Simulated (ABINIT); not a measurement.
**Effective mass calculation, with input and output: GaF (part 1 of 2)**

GaF (Pm-3m, 2 atoms in the cell), computed with Kohn-Sham DFT of a periodic cell, PBEsol, spin-orbit coupling, unnamed-code PAW PBE default generated set, frozen core, no spin polarisation (ABINIT 10.8.3).

The structure was built on a prototype by a generator; it need not be a known phase. Some settings of this run were made unusual or wrong on purpose.

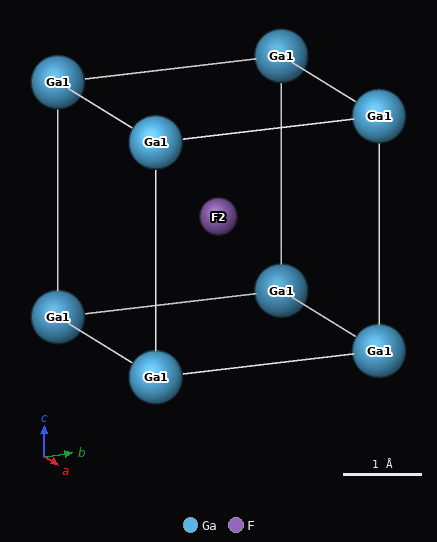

Figure 1. The structure (ball-and-stick view of the cell of the calculation, seen slightly off an axis; atoms are numbered from 1 in the order of the input). An atom can appear more than once, as a periodic image.

Outcome:

| quantity | value |
| --- | --- |
| outcome | converged |
| space group (tolerance 0.01 Å) | Pm-3m (221) |
| electrons treated | 20 |
| free energy | −2813.2598 eV |
| Fermi energy | 1.716 eV |
| pressure | −3.75 GPa |
| largest force (length of the vector) | under 0.001 eV/Å |
| hardware | 1 thread of Arm Neoverse V2, 112 GiB of memory available, shared host |
| wall time | 80 s |
| peak memory | 0.21 GiB |

What went wrong:

Some settings of this run were drawn to be unusual or wrong (rfdir3 set to [1, 0, 0] (from [1, 1, 1])). It converged; results that depend on the unusual settings are not reference values.

Input file:
```
# Datasets
ndtset 3

# Pseudopotentials
pp_dirpath "./"
pseudos "Ga.GGA_PBE-dft.xml, F.GGA_PBE-dft.xml"

# Structure
acell 3.16592 3.16592 3.16592 Angstrom
rprim
     1.0000000000     0.0000000000     0.0000000000
     0.0000000000     1.0000000000     0.0000000000
     0.0000000000     0.0000000000     1.0000000000
ntypat 2
znucl 31 9
natom 2
typat 1 2
xred
            0.0            0.0            0.0
            1/2            1/2            1/2

# Plane-wave basis
ecut 435.382180 eV
pawecutdg 32.0
pawxcdev 0

# Exchange and correlation
ixc -116133

# Bands and occupations
occopt 1

# Spin
nspinor 2
nspden 1
pawspnorb 1

# SCF cycle
nstep 50
diemac 6.0

# Output
iomode 3
prteig 0
prtebands 0

# Dataset 1: ground state
kptopt1 4
ngkpt1 6 6 6
nshiftk1 1
shiftk1 0.0 0.0 0.0
nband1 20
tolvrs1 1.0e-11
prtden1 1
prtwf1 0

# Datasets 2 and 3: the band edges
kptopt2 0
nkpt2 2
kpt2
  1/2 1/2 1/2
  1/2 0.0 0.0
istwfk2 2*1
nband2 26
getden2 1
kptopt3 0
nkpt3 2
kpt3
  1/2 1/2 1/2
  1/2 0.0 0.0
istwfk3 2*1
nband3 26
getden3 1

# Dataset 2: bands at fixed density
iscf2 -2
nbdbuf2 2
tolwfr2 1.0e-20
nstep2 200

# Dataset 3: effective masses
iscf3 -3
getwfk3 2
rfelfd3 2
rfdir3 1 0 0
nqpt3 1
qpt3 0.0 0.0 0.0
tolwfr3 1.0e-20
nbdbuf3 2
nstep3 200
efmas3 1
efmas_bands3 19 20 21 22
efmas_calc_dirs3 1
efmas_n_dirs3 5
efmas_dirs3
  1 0 0
  0 1 0
  0 0 1
  1 1 0
  1 1 1
efmas_ntheta3 60
prtwf3 0
prtden3 0
prtpot3 0
```

Command:
```bash
abinit run.abi > log 2>&1
```

The program's output:
```
.Version 10.8.3 of ABINIT
 DATASET    1 : space group P4 3 2 (#207); Bravais cP (primitive cubic)
================================================================================
 Values of the parameters that define the memory need for DATASET  1.
     intxc =       0    ionmov =       0      iscf =      17    lmnmax =      30
     lnmax =       8     mgfft =      24  mpssoang =       4    mqgrid =    3001
     natom =       2  nloc_mem =       2    nspden =       1   nspinor =       2
    nsppol =       1      nsym =      24    n1xccc =       1    ntypat =       2
    occopt =       1   xclevel =       2
       mpw =         691          nfft =       13824          nkpt =          20
 PAW method is used; the additional fine FFT grid is defined by:
   mgfftf=        32    nfftf =     32768
================================================================================
================================================================================

 DATASET    2 : space group P4 3 2 (#207); Bravais cP (primitive cubic)
================================================================================
 Values of the parameters that define the memory need for DATASET  2.
     intxc =       0    ionmov =       0      iscf =      -2    lmnmax =      30
     lnmax =       8     mgfft =      24  mpssoang =       4    mqgrid =    3001
     natom =       2  nloc_mem =       2    nspden =       1   nspinor =       2
    nsppol =       1      nsym =      24    n1xccc =       1    ntypat =       2
    occopt =       1   xclevel =       2
       mpw =         672          nfft =       13824          nkpt =           2
 PAW method is used; the additional fine FFT grid is defined by:
   mgfftf=        32    nfftf =     32768
================================================================================
================================================================================

 DATASET    3 : space group P4 3 2 (#207); Bravais cP (primitive cubic)
================================================================================
 Values of the parameters that define the memory need for DATASET  3 (RF).
     intxc =       0      iscf =      -3    lmnmax =      30     lnmax =       8
     mgfft =      24  mpssoang =       4    mqgrid =    3001     natom =       2
  nloc_mem =       2    nspden =       1   nspinor =       2    nsppol =       1
      nsym =      24    n1xccc =       1    ntypat =       2    occopt =       1
   xclevel =       2
      nfft =       13824          nkpt =           2
================================================================================
================================================================================

--------------------------------------------------------------------------------
------------- Echo of variables that govern the present computation ------------
--------------------------------------------------------------------------------
 -outvars: echo values of preprocessed input variables --------
            acell      5.9827217365E+00  5.9827217365E+00  5.9827217365E+00 Bohr
              amu      6.97230000E+01  1.89984032E+01
           diemac      6.00000000E+00
             ecut      1.60000000E+01 Hartree
           getden1          0
           getden2          1
           getden3          1
           getwfk1          0
           getwfk2          0
           getwfk3          2
             iscf1         17
             iscf2         -2
             iscf3         -3
              ixc     -116133
           jdtset        1    2    3
           kptopt1          4
           kptopt2          0
           kptopt3          0
         kptrlatt        6    0    0      0    6    0      0    0    6
          kptrlen1     3.58963304E+01
          kptrlen2     3.00000000E+01
          kptrlen3     3.00000000E+01
            natom           2
            nband1         20
            nband2         26
            nband3         26
           nbdbuf1          0
           nbdbuf2          2
           nbdbuf3          2
           ndtset           3
            ngfft          24      24      24
          ngfftdg          32      32      32
             nkpt1         20
             nkpt2          2
             nkpt3          2
             nqpt1          0
             nqpt2          0
             nqpt3          1
          nspinor           2
            nstep1         50
            nstep2        200
            nstep3        200
             nsym          24
           ntypat           2
        optdriver1          0
        optdriver2          0
        optdriver3          1
        pawcpxocc           2
        pawecutdg      3.20000000E+01 Hartree
        pawspnorb           1
         pawxcdev           0
           prtden1          1
           prtden2          1
           prtden3          0
        prtebands           0
           prteig           0
            prtwf1          0
            prtwf2          1
            prtwf3          0
            rfdir1          1       1       1
            rfdir2          1       1       1
            rfdir3          1       0       0
           rfelfd1          0
           rfelfd2          0
           rfelfd3          2
           shiftk1     0.00000000E+00  0.00000000E+00  0.00000000E+00
           shiftk2     5.00000000E-01  5.00000000E-01  5.00000000E-01
           shiftk3     5.00000000E-01  5.00000000E-01  5.00000000E-01
          spgroup         207
           tolvrs1     1.00000000E-11
           tolvrs2     0.00000000E+00
           tolvrs3     0.00000000E+00
           tolwfr1     0.00000000E+00
           tolwfr2     1.00000000E-20
           tolwfr3     1.00000000E-20
            typat      1  2
           useylm           1
           xangst      0.0000000000E+00  0.0000000000E+00  0.0000000000E+00
                       1.5829600000E+00  1.5829600000E+00  1.5829600000E+00
            xcart      0.0000000000E+00  0.0000000000E+00  0.0000000000E+00
                       2.9913608683E+00  2.9913608683E+00  2.9913608683E+00
             xred      0.0000000000E+00  0.0000000000E+00  0.0000000000E+00
                       5.0000000000E-01  5.0000000000E-01  5.0000000000E-01
            znucl       31.00000    9.00000

================================================================================

 chkinp: Checking input parameters for consistency, jdtset=   1.

 chkinp: Checking input parameters for consistency, jdtset=   2.

 chkinp: Checking input parameters for consistency, jdtset=   3.

================================================================================
== DATASET  1 ==================================================================

--- !DatasetInfo
iteration_state: {dtset: 1, }
dimensions: {natom: 2, nkpt: 20, mband: 20, nsppol: 1, nspinor: 2, nspden: 1, mpw: 691, }
cutoff_energies: {ecut:  16.0, pawecutdg:  32.0, }
electrons: {nelect:   2.00000000E+01, charge:   0.00000000E+00, occopt:   1.00000000E+00, tsmear:   1.00000000E-02, }
meta: {optdriver: 0, ionmov: 0, optcell: 0, iscf: 17, paral_kgb: 0, }
...

 Real(R)+Recip(G) space primitive vectors, cartesian coordinates (Bohr,Bohr^-1):
 R(1)=  5.9827217  0.0000000  0.0000000  G(1)=  0.1671480  0.0000000  0.0000000
 R(2)=  0.0000000  5.9827217  0.0000000  G(2)=  0.0000000  0.1671480  0.0000000
 R(3)=  0.0000000  0.0000000  5.9827217  G(3)=  0.0000000  0.0000000  0.1671480
 Unit cell volume ucvol=  2.1413932E+02 bohr^3
 Angles (23,13,12)=  9.00000000E+01  9.00000000E+01  9.00000000E+01 degrees

 Coarse grid specifications (used for wave-functions):

 getcut: wavevector=  0.0000  0.0000  0.0000  ngfft=  24  24  24
         ecut(hartree)=     16.000   => boxcut(ratio)=   2.22786

 getcut : COMMENT -
  Note that boxcut > 2.2 ; recall that boxcut=Gcut(box)/Gcut(sphere) = 2
  is sufficient for exact treatment of convolution.
  Such a large boxcut is a waste : you could raise ecut
  e.g. ecut=   19.853388 Hartrees makes boxcut=2

 Fine grid specifications (used for densities):

 getcut: wavevector=  0.0000  0.0000  0.0000  ngfft=  32  32  32
         ecut(hartree)=     32.000   => boxcut(ratio)=   2.10044

--- Pseudopotential description ------------------------------------------------
- pspini: atom type   1  psp file is ./Ga.GGA_PBE-dft.xml
 Pseudopotential format is: paw10
 basis_size (lnmax)=  8 (lmn_size= 30), orbitals=   0   0   1   1   2   2   2   3
 Spheres core radius: rc_sph= 2.63805767
 Shapefunction is NUMERIC type: directly read from atomic data file
 Radius for shape functions =  2.63805767
 Compensation charge density is not taken into account in XC energy/potential

- pspini: atom type   2  psp file is ./F.GGA_PBE-dft.xml
 Pseudopotential format is: paw10
 basis_size (lnmax)=  5 (lmn_size= 13), orbitals=   0   0   1   1   2
 Spheres core radius: rc_sph= 1.81224735
 Shapefunction is NUMERIC type: directly read from atomic data file
 Radius for shape functions =  1.81224735
 Compensation charge density is not taken into account in XC energy/potential

   6.33858032E+02                                ecore*ucvol(ha*bohr**3)
--------------------------------------------------------------------------------

================================================================================

--- !BeginCycle
iteration_state: {dtset: 1, }
solver: {iscf: 17, nstep: 50, nline: 4, wfoptalg: 10, }
tolerances: {tolvrs: 1.00E-11, }
...

     iter   Etot(hartree)      deltaE(h)  residm     nres2
 ETOT  1  -103.16798058229    -1.032E+02 8.140E-01 1.700E+00
 ETOT  2  -103.38477423873    -2.168E-01 4.090E-02 3.030E-01
 ETOT  3  -103.38532343183    -5.492E-04 3.438E-03 9.271E-02
 ETOT  4  -103.38550418516    -1.808E-04 1.146E-03 1.920E-02
 ETOT  5  -103.38537913602     1.250E-04 1.784E-04 9.079E-04
 ETOT  6  -103.38538901695    -9.881E-06 2.006E-04 7.220E-05
 ETOT  7  -103.38539046211    -1.445E-06 6.288E-05 4.206E-05
 ETOT  8  -103.38539108547    -6.234E-07 5.613E-05 5.762E-06
 ETOT  9  -103.38539139927    -3.138E-07 1.743E-05 1.339E-06
 ETOT 10  -103.38539157213    -1.729E-07 1.620E-05 1.271E-07
 ETOT 11  -103.38539166414    -9.202E-08 4.967E-06 4.491E-09
 ETOT 12  -103.38539171337    -4.923E-08 4.633E-06 9.947E-10
 ETOT 13  -103.38539173981    -2.644E-08 1.430E-06 8.992E-09
 ETOT 14  -103.38539175400    -1.419E-08 1.339E-06 1.154E-10
 ETOT 15  -103.38539176166    -7.659E-09 4.135E-07 5.942E-10
 ETOT 16  -103.38539176579    -4.130E-09 3.875E-07 9.465E-11
 ETOT 17  -103.38539176802    -2.230E-09 1.199E-07 4.361E-10
 ETOT 18  -103.38539176922    -1.203E-09 1.125E-07 3.508E-11
 ETOT 19  -103.38539176987    -6.492E-10 3.482E-08 8.982E-11
 ETOT 20  -103.38539177022    -3.512E-10 3.270E-08 2.366E-12

 At SCF step   20       nres2   =  2.37E-12 < tolvrs=  1.00E-11 =>converged.

 Cartesian components of stress tensor (hartree/bohr^3)
  sigma(1 1)=  1.27450079E-04  sigma(3 2)=  0.00000000E+00
  sigma(2 2)=  1.27450079E-04  sigma(3 1)=  0.00000000E+00
  sigma(3 3)=  1.27450079E-04  sigma(2 1)=  0.00000000E+00

--- !ResultsGS
iteration_state: {dtset: 1, }
comment   : Summary of ground state results
lattice_vectors:
- [  5.9827217,   0.0000000,   0.0000000, ]
- [  0.0000000,   5.9827217,   0.0000000, ]
- [  0.0000000,   0.0000000,   5.9827217, ]
lattice_lengths: [   5.98272,    5.98272,    5.98272, ]
lattice_angles: [ 90.000,  90.000,  90.000, ] # degrees, (23, 13, 12)
lattice_volume:   2.1413932E+02
convergence: {deltae: -3.512E-10, res2:  2.366E-12, residm:  3.270E-08, diffor: null, }
etotal    :  -1.03385392E+02
entropy   :   0.00000000E+00
fermie    :   6.30615675E-02
cartesian_stress_tensor: # hartree/bohr^3
- [  1.27450079E-04,   0.00000000E+00,   0.00000000E+00, ]
- [  0.00000000E+00,   1.27450079E-04,   0.00000000E+00, ]
- [  0.00000000E+00,   0.00000000E+00,   1.27450079E-04, ]
pressure_GPa:  -3.7497E+00
xred      :
- [  0.0000E+00,   0.0000E+00,   0.0000E+00, Ga]
- [  5.0000E-01,   5.0000E-01,   5.0000E-01,  F]
cartesian_forces: # hartree/bohr
- [ -0.00000000E+00,  -0.00000000E+00,  -0.00000000E+00, ]
- [ -0.00000000E+00,  -0.00000000E+00,  -0.00000000E+00, ]
force_length_stats: {min:   0.00000000E+00, max:   0.00000000E+00, mean:   0.00000000E+00, }
...

 Integrated electronic density in atomic spheres:
 ------------------------------------------------
 Atom  Sphere_radius  Integrated_density
    1        2.63806         11.67020892
    2        1.81225          6.59832688

================================================================================

 ----iterations are completed or convergence reached----

 Mean square residual over all n,k,spin=   82.003E-12; max=  32.701E-09
 reduced coordinates (array xred) for    2 atoms
       0.000000000000      0.000000000000      0.000000000000
       0.500000000000      0.500000000000      0.500000000000
 rms dE/dt=  0.0000E+00; max dE/dt=  0.0000E+00; dE/dt below (all hartree)
    1       0.000000000000      0.000000000000      0.000000000000
    2       0.000000000000      0.000000000000      0.000000000000

 cartesian coordinates (angstrom) at end:
    1      0.00000000000000     0.00000000000000     0.00000000000000
    2      1.58296000000000     1.58296000000000     1.58296000000000

 cartesian forces (hartree/bohr) at end:
    1     -0.00000000000000    -0.00000000000000    -0.00000000000000
    2     -0.00000000000000    -0.00000000000000    -0.00000000000000
 frms,max,avg= 0.0000000E+00 0.0000000E+00   0.000E+00  0.000E+00  0.000E+00 h/b
```
